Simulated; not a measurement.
Cl₂H₂O₂Ti···NH₂ (doublet)

```xyz
10

Ti   -0.0466   -0.1133   -0.0888
Cl   -0.0605   -0.0852    2.2418
O     1.6169   -0.0922   -0.6981
H     2.3047   -0.7808   -0.6287
O    -0.8478    1.3320   -0.7257
H    -1.7744    1.6191   -0.6166
Cl   -1.0831   -1.9351   -0.7702
N    -0.4043    0.2462    5.1358
H    -0.2202   -0.7822    5.0792
H     0.5702    0.6081    5.0157
```

Not at a stationary point (largest force 1.3 eV/Å).

All numbers below come from UKS PBE/def2-SVP.

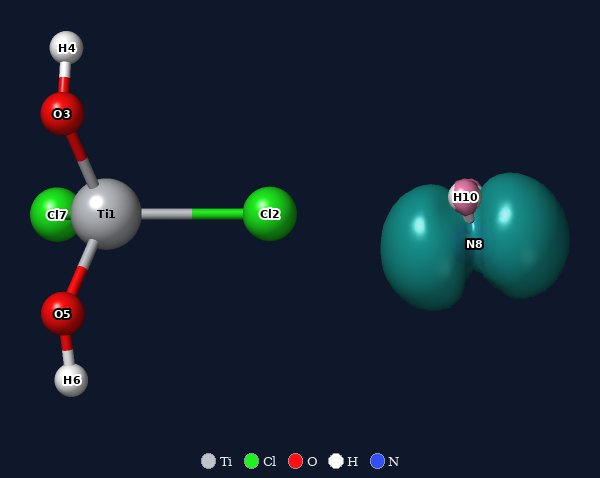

Figure 1. Isosurfaces of the spin density (α minus β) at +0.03 (teal) and −0.03 e/Å³ (pink), seen across its widest extent.

Where is the unpaired spin?

The unpaired spin (1 electron) lies mostly on N8 (about 0.9), in electrons by Hirshfeld's partition.

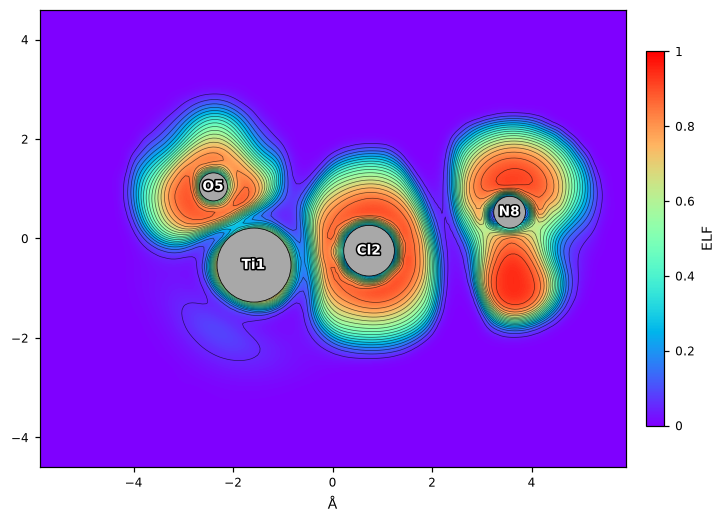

Figure 2. ELF on the plane of atoms Cl2, Ti1 and O5. Grey discs cover the atomic cores.

Describe what can be read from this map.

The plane passes through Ti, Cl, O and N nuclei.
N8···Cl2 (2.93 Å): the ELF dips to about 0.05 between them.
Ti–O (1.77 Å): the ELF peaks at about 0.85 in the valence shell of O, 0.5 Å from its nucleus, and drops to about 0.25 between the two atoms.
Ti–Cl (2.33 Å): the ELF peaks at about 0.85 in the valence shell of Cl, 0.8 Å from its nucleus, and is about 0.40 at the midpoint.
The ELF also peaks beside N8, away from the bonds: non-bonding electrons, paired or unpaired.

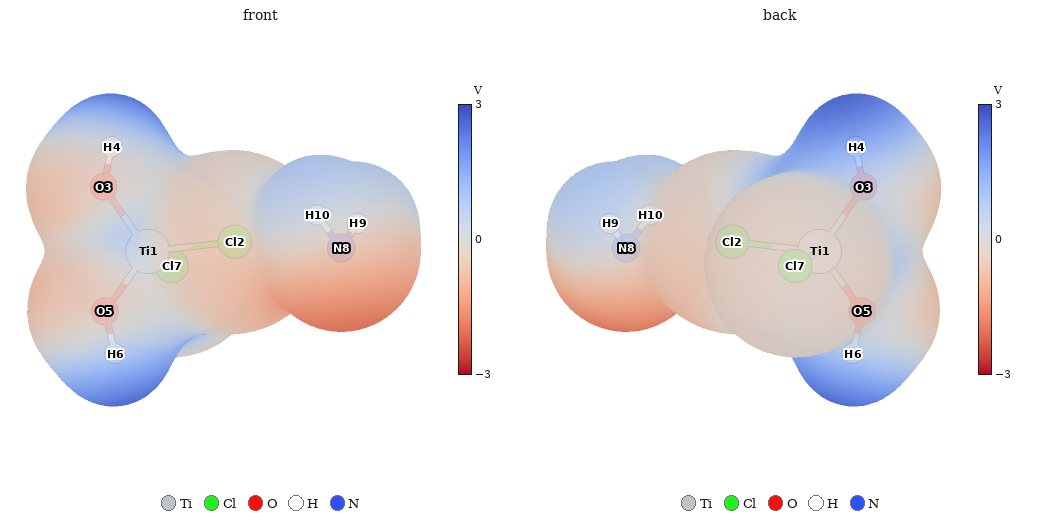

Figure 3. The electrostatic potential painted on the density surface at 0.001 e/bohr³, seen from the front and from behind; red is negative and blue positive.

Describe the electrostatic potential map.

The most negative region (about −1.9 V) lies over N8, the most positive (about +2.4 V) over H4 and H6. N8 is a likely acceptor of a hydrogen bond.

Run time: the PBE/def2-SVP relaxation behind this (10 atoms in its input) took 66 s on 4 threads of Arm Neoverse V1, with a peak memory of 0.39 GiB. The command was `dft run input.yaml --threads 4 --pin off --max-ram 5120MiB --backend cpu --events-out ev --progress --plain --runs-dir out`. The host was shared, so the time is rough. The program was a development build.
